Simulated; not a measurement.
## WSe2 (layered bulk) (P6_3/mmc): converging the G0W0 gap

Aim: see how the G0W0 gap of WSe2 (layered bulk) (P6_3/mmc) on PBEsol moves with empty bands and screening cutoff, and what each rung costs.

Program: an electronic-structure code. Level of theory: G0W0 on PBEsol, plane waves, PAW; PAW set soft_1. Results are calculated unless marked as measured.

### 1. Set-up

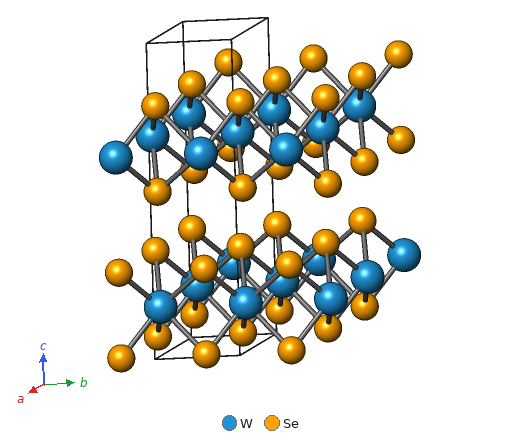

The starting structure, seen slightly off an axis (tungsten blue, selenium orange). 3×3×1 cells are drawn.

The structure was relaxed with PBEsol-D3(BJ). The runs that relaxed it are not among those shown. Spin-orbit coupling is left out unless a step names it.

### 2. 118 empty bands, screening to 60 eV

G0W0 replaces the xc potential by the self-energy, built once from these orbitals. Only a window of levels is corrected, while the sums run over the empty bands that the input names. This step takes PAW set soft_1 files.

The input, input.yaml:

```yaml
crystal:
  lattice:
    - [3.2306754271, 0.0, 0.0]
    - [-1.6153377135, 2.7978469912, 0.0]
    - [0.0, 0.0, 12.4136638]
  atoms:
    - { symbol: W, position: [0.3333333333, 0.6666666667, 0.25] }
    - { symbol: Se, position: [0.6666666667, 0.3333333333, 0.3854146476] }
    - { symbol: Se, position: [0.6666666667, 0.3333333333, 0.1145853524] }
    - { symbol: W, position: [0.6666666667, 0.3333333333, 0.75] }
    - { symbol: Se, position: [0.3333333333, 0.6666666667, 0.8854146476] }
    - { symbol: Se, position: [0.3333333333, 0.6666666667, 0.6145853524] }
kpoints:
  mp_grid: { grid: [9, 9, 2] }
hamiltonian:
  xc: pbesol
  pseudopotentials: { kind: paw, paw: { folder: soft_1 }, xc_functional: pbe }
scf:
  occupations: { method: fixed }
gw:
  n_empty_bands: 118
  ecut_chi: 60
  qp_bands: [v2, c2]
  qp_kpoints: band_edges
  screening: { model: contour_deformation }
```

The run is started by

```sh
> dft run input.yaml --threads 3 --pin off --max-ram 92160MiB --backend cuda --events-out ev --progress --plain --runs-dir out --devices 1 --max-vram 13GiB
```

Numbers of over 12 decimals in the logs are rounded to 6 here.

The log of the run:

```text
GPUs: using 1 of 1 available (devices: 1).
Engine: dft, x86_64-unknown-linux-gnu
Pseudopotentials: kind: paw
Pseudopotential: W, paw, valence charge 14, recommended cutoff 420 eV (normal), soft_1/W.paw
Pseudopotential: Se, paw, valence charge 16, recommended cutoff 420 eV (normal), soft_1/Se.paw
Functional definition: PBEsol
  exchange = pbesol_x
  correlation = pbesol_c
device memory: the entry about to start is reckoned to put 2.1 GiB on a device that reports 29.6 GiB free (of which the cap on the GPU budget leaves the run 13.0 GiB)
GPU FFT provider: cuFFT
GPU libraries: cuBLAS 13.8.2, cuFFT 12.4.0, cuSOLVER 12.3.4
Crystal: 6 atoms, lattice volume = 112.206 Å³
Basis set: ecut = 420 eV, 2249 PW (Γ)
Bands: 56, of which v1, the nominal top of the filled ones, is band 46 counted from 1 (45 counted from 0)
Symmetry: 24 space group operations
Space group: P63/mmc (ITA 194), of the structure as read, at distance tolerance 4.8e-5 Å
k-points: 24 of 162
Non-local potential: W, projectors of the file, l = 0: 3, l = 1: 2, l = 2: 2, l = 3: 1
Non-local potential: Se, projectors of the file, l = 0: 2, l = 1: 2, l = 2: 3, l = 3: 1
PAW form: soft (Blöchl's): semilocal exchange-correlation on the pseudo side does not see the compensation charge
PAW frozen core: W, regenerated for the run's functional, and the local potential with it (the file was generated under x = pbe(κ = 0.804, μ = 0.219515), c = pbe(β = 0.066725))
PAW frozen core: Se, regenerated for the run's functional, and the local potential with it (the file was generated under x = pbe(κ = 0.804, μ = 0.219515), c = pbe(β = 0.066725))
PAW one-centre angular grid: W, 590 points (default); XC on 64 Gauss nodes
PAW one-centre angular grid: Se, 590 points (default); XC on 64 Gauss nodes
Initial density: superposition of atomic densities (chi_scale 0.1, normalization cell, long waves kept (reshape's long-wave potential 0.03 eV rms))
Initial wavefunctions: pseudopotential atomic-orbital guess
GPU buffer pool allocated for 51840 grid points (all kernels)
GPU transforms: local potential and band sums: pruned to the plane-wave sphere, on 24×24×90
Functional: x = pbesol(κ = 0.804, μ = 0.123457), c = pbesol(β = 0.046)
SCF iter   1: F=—  HF=-42216.791625 eV  |F-HF|=—  |Δ(HF+E_count)|=         —  Δρ=3.98e-2  dr2=6.88e0  ethr=3.10e-3  ⟨swp⟩=4.7  Hψ=4112  notcnv=0  defer=135
preconditioner: auto → Resta (q_TF=auto, 2.639 Å⁻¹)  ε∞=6.2  [insulator: Δε(μ)=0.821 eV  Ē_g=9.201 eV  n_scr=40 (ndim 8)  ℏωp=21.0 eV  f_vac=0.005  ε∞_Penn≈6.2]
SCF iter   2: F=—  HF=-42215.758387 eV  |F-HF|=—  |Δ(HF+E_count)|=    1.03e0  Δρ=2.36e-2  dr2=8.35e-1  ethr=3.10e-3  ⟨swp⟩=2.2  Hψ=1867  notcnv=0  defer=122
SCF iter   3: F=—  HF=-42215.542222 eV  |F-HF|=—  |Δ(HF+E_count)|=   2.16e-1  Δρ=9.52e-3  dr2=2.39e-1  ethr=9.08e-4  ⟨swp⟩=2.0  Hψ=1711  notcnv=0  defer=161
SCF iter   4: F=—  HF=-42215.488872 eV  |F-HF|=—  |Δ(HF+E_count)|=   5.34e-2  Δρ=2.32e-3  dr2=7.42e-3  ethr=2.60e-4  ⟨swp⟩=2.0  Hψ=1690  notcnv=0  defer=179
SCF iter   5: F=—  HF=-42215.488400 eV  |F-HF|=—  |Δ(HF+E_count)|=   4.72e-4  Δρ=1.04e-3  dr2=1.69e-3  ethr=8.06e-6  ⟨swp⟩=2.0  Hψ=2663  notcnv=0  defer=185
SCF iter   6: F=—  HF=-42215.488616 eV  |F-HF|=—  |Δ(HF+E_count)|=   2.16e-4  Δρ=3.51e-4  dr2=1.30e-4  ethr=1.83e-6  ⟨swp⟩=2.0  Hψ=2380  notcnv=0  defer=189
SCF iter   7: F=—  HF=-42215.488705 eV  |F-HF|=—  |Δ(HF+E_count)|=   8.91e-5  Δρ=7.47e-5  dr2=5.52e-6  ethr=1.41e-7  ⟨swp⟩=2.0  Hψ=1733  notcnv=0  defer=69
SCF iter   8: F=—  HF=-42215.488708 eV  |F-HF|=—  |Δ(HF+E_count)|=   2.99e-6  Δρ=2.60e-5  dr2=6.77e-7  ethr=6.00e-9  ⟨swp⟩=2.3  Hψ=1962  notcnv=0  defer=48
SCF iter   9: F=-42215.488708 eV  HF=-42215.488708 eV  |F-HF|=4.39e-9  |Δ(HF+E_count)|=   5.68e-7  Δρ=6.40e-6  dr2=3.29e-8  ethr=1.09e-10  ⟨swp⟩=9.8  Hψ=4999  notcnv=0
SCF 1 converged in 9 iterations: F = -42215.488708 eV  dr2 = 3.29e-8
  greatest PAW one-centre occupation: 1.000 electrons in one spin orbital (limit 2), on the Se atom at site 4 (counted from 0), in its partial waves of l = 2
device memory: the entry about to start is reckoned to put 2.2 GiB (of the 2.3 GiB reckoned in all, the device holds 0.2 GiB already) on a device that reports 31.0 GiB free (of which the cap on the GPU budget leaves the run 12.8 GiB)
NSCF: frozen V_eff on 24 k-points, pencils in batches of 32, up to order 224
the band table was solved once the SCF had ended and its energy, with any forces and stress, was formed, with the checks that follow a solve (4779 applications of the Hamiltonian). They found nothing against the state; the energy, forces and stress were not computed again (output.eigenvalues in the input reference)
device memory: the entry about to start is reckoned to put 4.0 GiB on a device that reports 38.6 GiB free (of which the cap on the GPU budget leaves the run 13.0 GiB)
NSCF: frozen V_eff on 24 k-points
G₀W₀ screening: q 1/24
[... further progress lines ...]
device memory: the entry about to start is reckoned to put 0.7 GiB on a device that reports 40.9 GiB free (of which the cap on the GPU budget leaves the run 13.0 GiB)
NSCF: frozen V_eff on 1 k-points
device memory: the entry about to start is reckoned to put 0.8 GiB on a device that reports 40.9 GiB free (of which the cap on the GPU budget leaves the run 13.0 GiB)
NSCF: frozen V_eff on 1 k-points
SCF converged after 9 iterations
Free energy (F): -42215.488708 eV
Harris-Foulkes:  -42215.488708 eV  (|F-HF|=4.39e-9)
Internal energy: -42215.488708 eV  (E = F + TS)
E sigma→0 (E₀):  -42215.488708 eV
Fermi energy:    13.983557 eV
--- Per-component energies (eV) ---
  E_band       = -1603.282564
  E_kinetic    = 1295.703898
  E_local      = -11272.072094  (includes V_loc(G=0)·N_el)
  E_nonlocal   = -1455.826510
  E_hartree    = 5871.515348
  E_xc         = -874.490460
  E_vxc        = -829.481553  (∫ρ·V_xc dr)
  E_paw        = -25247.281383  (= ΣΔE_a)
  E_vpaw       = -1084.634950  (= ΣTr[D̂ρ^β])
  E_aug_tail   = -0.001149  (compensation charges beyond the density's cutoff)
  E_ewald      = -10537.513880
  E_core_change = 4.477523  (= ΣΔE_core)
  E_smearing   = -0.000000  (= −TS)
  E_closure    = 0.000000  (closes the sum)
  Σ components = -42215.488708   (vs F -42215.488708, Δ=0.00e0)
--- Band table (eV; the first three rows and the last of 24) ---
  k-point 0: bands = [... 42 lower, 12.5040, 12.5093, 13.2007, 13.9836, 16.6451, 16.6451, 16.6620, 16.6620, ... 6 higher]
  k-point 1: bands = [... 42 lower, 12.4531, 12.4531, 13.7969, 13.7969, 16.6339, 16.6339, 16.6339, 16.6339, ... 6 higher]
  k-point 2: bands = [... 42 lower, 12.3352, 12.5790, 13.2566, 13.5917, 16.1537, 16.3479, 16.3775, 16.4449, ... 6 higher]
  k-point 23: bands = [... 42 lower, 11.0054, 11.0054, 13.4789, 13.4789, 15.4106, 15.4106, 16.1625, 16.1625, ... 6 higher]
--- G₀W₀: contour deformation, 7 samples at zero and on the imaginary axis and 1 off it, 162 q-points, 118 empty bands' worth ---
  eigenvalues of the whole cell's RPA ε∞ on this k-mesh (on a slab, of 1 + 4πα/V) = 9.8530, 15.9361, 15.9361; static W/v taken at q = 0 is 0.073219
  bands read: the sum over 164 bands ends inside a degenerate multiplet in 3 slots, whose members it reads at an even weight; the widest, k=1: bands 163 to 166 (counted from 1) at 2/4 each
  gw.qp_kpoints: band_edges: 16 of 24 stored k-points solved, in 1 pass; an edge of the gap read off the rows below is read off those points alone
    valence top: of the k-points left out ik 16 came nearest to being solved in a further pass, in band 46 (counted from 1, as in the quasiparticle table): it holds the edge there only if its correction is more favourable than any solved in that band by at least 0.745 eV; those differ by 0.275 eV
    conduction bottom: of the k-points left out ik 19 came nearest to being solved in a further pass, in band 47 (counted from 1, as in the quasiparticle table): it holds the edge there only if its correction is more favourable than any solved in that band by at least 0.502 eV; those differ by 0.184 eV
    ik  band        ε_KS         Σx   Σc(E_QP)       V_xc       Z   E_QP_lin       E_QP  E_QP is
     0    45     13.2007   -18.3440     1.9391   -16.4931  0.7834    13.2888    13.2889  root
     0    46     13.9836   -19.4753     0.7842   -19.1022  0.7697    14.3935    14.3946  root
     0    47     16.6451   -14.0107    -3.6918   -18.4478  0.7681    17.4009    17.3903  root
     0    48     16.6451   -14.0107    -3.6918   -18.4478  0.7681    17.4009    17.3903  root
     1    45     13.7969   -19.2033     1.0632   -18.4769  0.7723    14.1328    14.1337  root
     1    46     13.7969   -19.2033     1.0632   -18.4769  0.7723    14.1328    14.1337  root
     1    47     16.6339   -13.9564    -3.6505   -18.3328  0.7665    17.3701    17.3597  root
     1    48     16.6339   -13.9564    -3.6505   -18.3328  0.7665    17.3701    17.3597  root
     2    45     13.2566   -18.4326     1.9285   -16.6052  0.7835    13.3576    13.3578  root
     2    46     13.5917   -19.2940     0.9886   -18.6769  0.7681    13.9620    13.9632  root
     2    47     16.1537   -13.8781    -3.6174   -18.1957  0.7655    16.8638    16.8539  root
     2    48     16.3479   -13.9735    -3.7514   -18.4881  0.7735    17.1212    17.1110  root
     3    45     13.5195   -19.1408     1.2054   -18.2501  0.7708    13.8334    13.8342  root
     3    46     13.5195   -19.1408     1.2054   -18.2501  0.7708    13.8334    13.8342  root
     3    47     16.2968   -13.9784    -3.6653   -18.3646  0.7673    17.0277    17.0176  root
     3    48     16.2968   -13.9784    -3.6653   -18.3646  0.7673    17.0277    17.0176  root
     4    45     12.6141   -18.5508     2.0704   -16.5668  0.7748    12.7004    12.7005  root
     4    46     12.6993   -18.9329     1.4403   -17.7812  0.7585    12.9867    12.9879  root
     4    47     15.2316   -13.6442    -3.4349   -17.7409  0.7746    15.8992    15.8934  root
     4    48     15.9368   -14.3296    -3.4957   -18.5029  0.7645    16.6228    16.6144  root
     6    45     12.3752   -18.6979     1.6673   -17.2749  0.7554    12.6185    12.6194  root
     6    46     12.6045   -19.2007     1.9474   -17.4360  0.7700    12.7868    12.7872  root
     6    47     15.3922   -13.9924    -3.6591   -18.3299  0.7688    16.0775    16.0705  root
     6    48     15.8675   -15.3477    -3.8094   -19.9047  0.7574    16.6259    16.6152  root
[...]
22    45     13.3186   -17.9289     0.8824   -17.3288  0.7664    13.6001    13.6008  root
    22    46     13.7348   -18.7436     0.6976   -18.4030  0.7675    14.0910    14.0918  root
    22    47     15.3878   -11.8686    -3.6340   -16.0828  0.7848    15.9722    15.9680  root
    22    48     15.4097   -15.7243    -3.5113   -19.9996  0.7629    16.1821    16.1737  root
    23    45     13.4789   -18.1269     0.7716   -17.6661  0.7674    13.7889    13.7897  root
    23    46     13.4789   -18.1269     0.7716   -17.6661  0.7674    13.7889    13.7897  root
    23    47     15.4106   -15.7101    -3.5119   -19.9858  0.7630    16.1829    16.1744  root
    23    48     15.4106   -15.7101    -3.5119   -19.9858  0.7630    16.1829    16.1744  root
```

Wall time 53 s (1 × NVIDIA H100 80GB HBM3 (shared by 6 runs) with 3 threads of AMD EPYC 7R13 (Zen 3), shared host); peak memory 1.3 GiB; 79 s of CPU time.

The column dr2 measures how far the density is from self-consistency, as an energy; F and HF (Harris–Foulkes) agree once it is small.

This step gave:

| Property | Result |
| --- | --- |
| bands summed | 164 |
| RPA ε∞ on this mesh (eigenvalues) | 9.853, 15.94, 15.94 |
| plane waves in the screening matrix | 111 |
| q-points in the mesh | 162 |
| G0W0 gap on the mesh | 1.035 eV |
| k of the valence top | 0, 0, 0 |
| k of the conduction bottom | 0.1111, 0.2222, 0 |
| starting gap on the mesh | 0.8254 eV |
| Z at the valence top | 0.7697 |
| Z at the conduction bottom | 0.7770 |
| least direct G0W0 gap on the computed points | 1.876 eV |

The gap on the mesh goes from 0.83 eV to 1.04 eV, a correction of +0.21 eV. Between the two edge states, bare exchange in place of the xc potential would open the gap by 4.23 eV, and correlation takes back 4.02 eV.

### 3. 468 empty bands, screening to 150 eV

Bands and screening cutoff are moved together, since each hides the error of the other.

input.yaml: that of step 2 with these lines changed.

```diff
@@ -20,4 +20,4 @@
 gw:
-  n_empty_bands: 118
-  ecut_chi: 60
+  n_empty_bands: 468
+  ecut_chi: 150.0
   qp_bands: [v2, c2]
```

The log of the run:

```text
GPUs: using 1 of 1 available (devices: 1).
[...]
GPU FFT provider: cuFFT
GPU libraries: cuBLAS 13.8.2, cuFFT 12.4.0, cuSOLVER 12.3.4
Crystal: 6 atoms, lattice volume = 112.206 Å³
Basis set: ecut = 420 eV, 2249 PW (Γ)
Bands: 56, of which v1, the nominal top of the filled ones, is band 46 counted from 1 (45 counted from 0)
[... 1 set-up line as in the run before ...]
[...]
k-points: 24 of 162
[...]
GPU buffer pool allocated for 51840 grid points (all kernels)
[...]
SCF iter   1: F=—  HF=-42216.791625 eV  |F-HF|=—  |Δ(HF+E_count)|=         —  Δρ=3.98e-2  dr2=6.88e0  ethr=3.10e-3  ⟨swp⟩=4.7  Hψ=4112  notcnv=0  defer=135
[...]
SCF iter   9: F=-42215.488708 eV  HF=-42215.488708 eV  |F-HF|=4.39e-9  |Δ(HF+E_count)|=   5.68e-7  Δρ=6.40e-6  dr2=3.29e-8  ethr=1.09e-10  ⟨swp⟩=9.8  Hψ=4999  notcnv=0
SCF 1 converged in 9 iterations: F = -42215.488708 eV  dr2 = 3.29e-8
[...]
NSCF: frozen V_eff on 24 k-points, pencils in batches of 32, up to order 224
[...]
NSCF: frozen V_eff on 24 k-points
G₀W₀ screening: q 1/24
[... further progress lines ...]
[...]
SCF converged after 9 iterations
Free energy (F): -42215.488708 eV
[...]
Internal energy: -42215.488708 eV  (E = F + TS)
E sigma→0 (E₀):  -42215.488708 eV
Fermi energy:    13.983557 eV
[...]
--- Band table (eV; the first three rows and the last of 24) ---
  k-point 0: bands = [... 42 lower, 12.5040, 12.5093, 13.2007, 13.9836, 16.6451, 16.6451, 16.6620, 16.6620, ... 6 higher]
  k-point 1: bands = [... 42 lower, 12.4531, 12.4531, 13.7969, 13.7969, 16.6339, 16.6339, 16.6339, 16.6339, ... 6 higher]
  k-point 2: bands = [... 42 lower, 12.3352, 12.5790, 13.2566, 13.5917, 16.1537, 16.3479, 16.3775, 16.4449, ... 6 higher]
  k-point 23: bands = [... 42 lower, 11.0054, 11.0054, 13.4789, 13.4789, 15.4106, 15.4106, 16.1625, 16.1625, ... 6 higher]
[...]
0    45     13.2007   -18.3440     1.3844   -16.4931  0.7789    12.7315    12.7343  root
     0    46     13.9836   -19.4753     0.2476   -19.1022  0.7625    13.8579    13.8580  root
     0    47     16.6451   -14.0107    -4.2159   -18.4478  0.7626    16.8671    16.8663  root
     0    48     16.6451   -14.0107    -4.2159   -18.4478  0.7626    16.8671    16.8663  root
     1    45     13.7969   -19.2033     0.5289   -18.4769  0.7656    13.5991    13.5994  root
     1    46     13.7969   -19.2033     0.5289   -18.4769  0.7656    13.5991    13.5994  root
     1    47     16.6339   -13.9564    -4.1765   -18.3328  0.7608    16.8345    16.8338  root
     1    48     16.6339   -13.9564    -4.1765   -18.3328  0.7608    16.8345    16.8338  root
[...]
23    45     13.4789   -18.1269     0.3182   -17.6661  0.7616    13.3362    13.3364  root
    23    46     13.4789   -18.1269     0.3182   -17.6661  0.7616    13.3362    13.3364  root
    23    47     15.4106   -15.7101    -4.0110   -19.9858  0.7545    15.6763    15.6754  root
    23    48     15.4106   -15.7101    -4.0110   -19.9858  0.7545    15.6763    15.6754  root
```

Run time: 2.2 min. Hardware: 1 × NVIDIA H100 80GB HBM3 (shared by 6 runs) with 3 threads; peak memory 2.5 GiB; 3.9 min of CPU time.

Numbers from this step:

```yaml
bands_summed: 514
rpa_eps_infinity_on_this_mesh_eigenvalues: 9.734, 15.43, 15.43
plane_waves_in_the_screening_matrix: 463
q_points_in_the_mesh: 162
g0w0_gap_on_the_mesh: 1.134 eV
k_of_the_valence_top: 0, 0, 0
k_of_the_conduction_bottom: 0.1111, 0.2222, 0
starting_gap_on_the_mesh: 0.8254 eV
z_at_the_valence_top: 0.7625
z_at_the_conduction_bottom: 0.7711
least_direct_g0w0_gap_on_the_computed_points: 1.994 eV
```

Against the run with 9×9×2 mesh, 118 empty bands, screening to 60 eV, PAW set soft_1 files, the gap moves by +0.10 eV.

### 4. The runs together

Times are wall times on 1 × NVIDIA H100 80GB HBM3 (shared by 6 runs) with 3 threads of AMD EPYC 7R13 (Zen 3), shared host, good to a factor of about two.

| mesh | files | frequency | bands summed | cutoff (eV) | start (eV) | G0W0 (eV) | time | host memory (GiB) |
| --- | --- | --- | --- | --- | --- | --- | --- | --- |
| 9×9×2 | PAW set soft_1 | contour deformation | 164 | 60 | 0.825 | 1.035 | 53 s | 1.3 |
| 9×9×2 | PAW set soft_1 | contour deformation | 514 | 150 | 0.825 | 1.134 | 2.2 min | 2.5 |

The parts of the quasiparticle energy at the two band edges (eV; QP = start + Σx + Σc − Vxc):

| run | edge | start | Σx | Σc | Vxc | Z | QP |
| --- | --- | --- | --- | --- | --- | --- | --- |
| 164 bands | valence top | 13.98 | -19.48 | 0.78 | -19.10 | 0.77 | 14.39 |
| 164 bands | conduction bottom | 14.81 | -13.55 | -3.24 | -17.41 | 0.78 | 15.43 |
| 514 bands | valence top | 13.98 | -19.48 | 0.25 | -19.10 | 0.76 | 13.86 |
| 514 bands | conduction bottom | 14.81 | -13.55 | -3.67 | -17.41 | 0.77 | 14.99 |

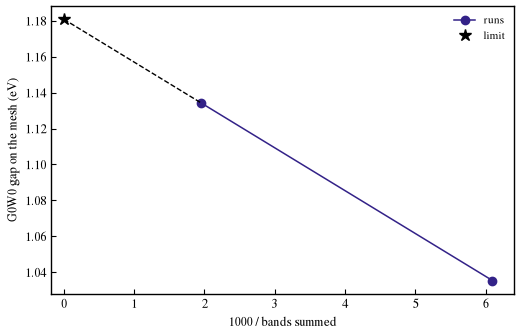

The gap against one over the number of bands; the dashed line carries the two highest rungs to the limit.

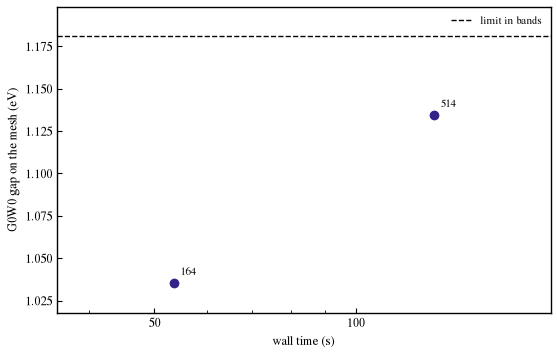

Result against wall time.

### 5. Results

```yaml
164_bands_60_ev: 1.035 eV
514_bands_150_ev: 1.134 eV
estimated_limit_in_bands_and_cutoff: 1.18 eV
mesh_and_start: 9×9×2, PBEsol
```

**Reading.** A line in one over the bands through the two rungs gives 1.18 eV, +0.05 eV from the top rung; with two points alone it is an unchecked estimate. The rungs stand 0.15 eV (164 bands) and 0.05 eV (514 bands) from it. From 164 to 514 bands the gap moves by +0.10 eV while the time grows 2.4-fold. Σc changes by −0.54 eV at the valence top and −0.44 eV at the conduction bottom, so the levels themselves move more than the gap between them. The 9×9×2 mesh misses a band edge: over a band path and its finer mesh (run apart) the PBEsol gap is 0.71 eV, so the G0W0 gap over the zone may lie about 0.12 eV below its value on the mesh. The many-body steps are scalar-relativistic: spin-orbit coupling is not in them.

[Paths, hosts, dates, memory and timing lines, banners, echoed tables and standing remarks are left out of the program output.]

[Logs are printed without paths, hosts, clocks, repeated set-up lines and the standing remarks that a program may print on its own settings, such as how far it seeks lower states.]

[Runs of the session that timed out or met a known fault of the program may be left out.]

[Cells called generated may have been cut or substituted from an entry of the Crystallography Open Database or the Materials Project.]

[Hosts, paths, dates, database ids (printed as entryN), source tags and the programs' standing remarks are cut or masked in the printed files.]
